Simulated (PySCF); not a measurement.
## Atomic calculation, with input and output: Sr⁻

- system: Sr⁻, configuration 1s2 2s2 2p6 3s2 3p6 3d10 4s2 4p6 4d1 5s2, multiplicity 2.
- method: unrestricted HF, ANO-RCC-VTZP, spin-free X2C-1e, Gaussian nucleus (PySCF)

## The input
```python
from pyscf import gto, scf, dft, mp, cc
import basis_set_exchange as bse
mol = gto.M(atom="Sr 0 0 0", charge=-1, spin=1, symmetry="D2h",
            basis=gto.basis.parse(bse.get_basis("ANO-RCC-VTZP", elements=["Sr"], fmt="nwchem")),
            nucmod="G")
mf = scf.UHF(mol).sfx2c1e()
mf.irrep_nelec = {'Ag': (7, 7), 'B1g': (2, 1), 'B2g': (1, 1), 'B3g': (1, 1), 'B1u': (3, 3), 'B2u': (3, 3), 'B3u': (3, 3)}
mf.kernel()
```

The script is an equivalent of what the driver set up; the driver started from orbitals of its own, so the log can be shorter than this script's would be, and it computed the properties (radii, ⟨L²⟩, response) afterwards. It held the occupations shell by shell, which the script's counts by irreducible representation don't always enforce.

## Output (extracts)
```
damping factor = 0
level_shift factor = 0
DIIS = <class 'pyscf.scf.diis.CDIIS'>
diis_start_cycle = 1
diis_space = 10
diis_damp = 0
SCF conv_tol = 1e-09
SCF conv_tol_grad = None
number electrons alpha = 20  beta = 19
cycle= 1 E= -3177.14594050666  delta_E= -0.00145  |g|= 0.0109  |ddm|= 0.052
cycle= 2 E= -3177.14613033692  delta_E= -0.00019  |g|= 0.00423  |ddm|= 0.0249
cycle= 3 E= -3177.14620836881  delta_E= -7.8e-05  |g|= 0.00172  |ddm|= 0.0215
cycle= 4 E= -3177.14623144428  delta_E= -2.31e-05  |g|= 0.000663  |ddm|= 0.0149
cycle= 5 E= -3177.14623438736  delta_E= -2.94e-06  |g|= 0.000235  |ddm|= 0.00576
cycle= 6 E= -3177.14623466971  delta_E= -2.82e-07  |g|= 3.78e-05  |ddm|= 0.00202
cycle= 7 E= -3177.14623467699  delta_E= -7.28e-09  |g|= 1.06e-05  |ddm|= 0.000241
cycle= 8 E= -3177.14623467753  delta_E= -5.4e-10  |g|= 1.59e-06  |ddm|= 7.74e-05
converged SCF energy = -3177.14623467753  <S^2> = 0.76532448  2S+1 = 2.0152662
```

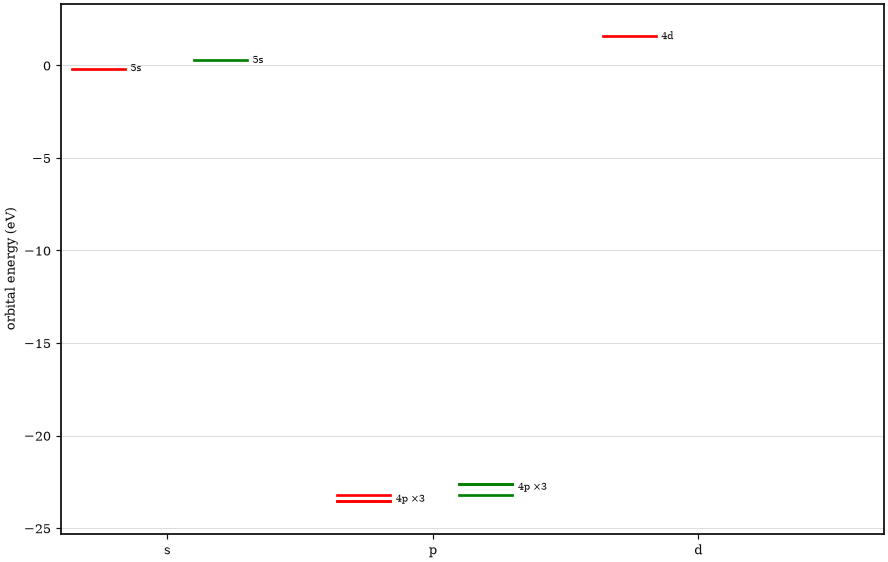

Fig. 1: Orbital energies of the mean field, from the top down to −23.5 eV, by angular momentum, α spin at the left of each column and β at the right; ×n counts the orbitals under one label. The highest filled orbital is 4d α at 1.57 eV, the lowest empty one p β at 4.35 eV. A filled level above zero isn't a property of the atom (see the remarks).

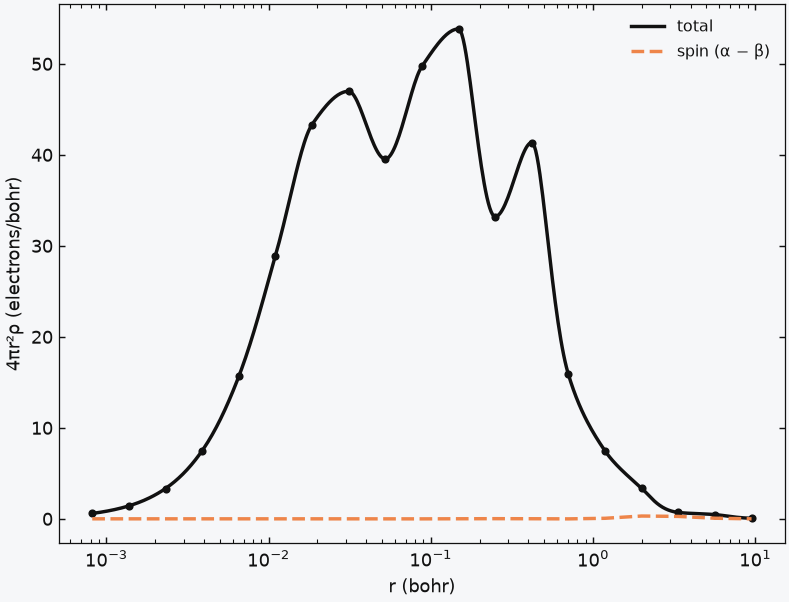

Fig. 2: Spherically averaged radial density 4πr²ρ of the mean field and its spin part; markers are the stored points, which are sparse, and the line is a monotone interpolation between them. The largest stored value is 53.8 electrons/bohr at r = 0.15 bohr. Root-mean-square radii of the shells: 3p 0.535, 3d 0.547, 4s 1.46, 4p 1.70, 4d 3.78, 5s 5.76 bohr. That of 4d and 5s is set by the basis, since the level lies above zero.

## Summary

```
      quantity                                        value
       outcome  converged; a filled orbital lies above zero
  total energy                           −3177.1462 hartree
          ⟨S²⟩                                        0.765
          ⟨L²⟩                                         6.04
SCF iterations                                            8
      hardware                    1 CPU thread, shared host
```

## Remarks

The highest filled orbital (4d, 1.57 eV) lies above zero. Hartree–Fock in this basis doesn't bind the extra electron, and only the finite basis holds it. Radii and densities are those of the two-component orbitals, without the picture-change correction, so the innermost s shells come out slightly too small (about 1 % for 1s near Z = 40, more for heavier atoms).
